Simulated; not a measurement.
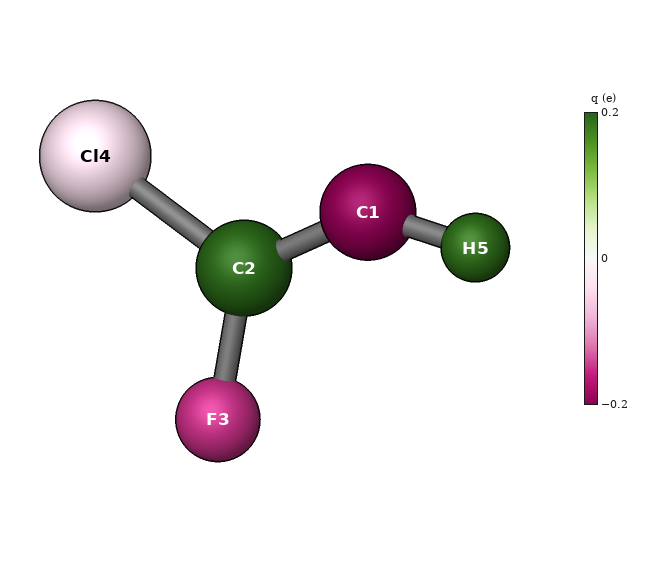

Atoms are coloured by their Mulliken charges. The species is neutral and a spin doublet. The geometry was computed by an optimisation with PBE0-D4/def2-TZVP. No frequency run is at hand to confirm it as a minimum. Method: UKS PBE0-D4/def2-TZVP.

Give the Mulliken charges atom by atom.

```csv
atom,value (e)
C1,−0.20
C2,0.19
F3,−0.15
Cl4,−0.04
H5,0.19
```

Mulliken values depend strongly on the basis set and can even reverse the polarity of a bond.

The PBE0-D4/def2-TZVP run behind this (5 atoms in its input) needed 21 s on 2 threads of Arm Neoverse V2. The host was shared, so the time is rough. The program was a development build.
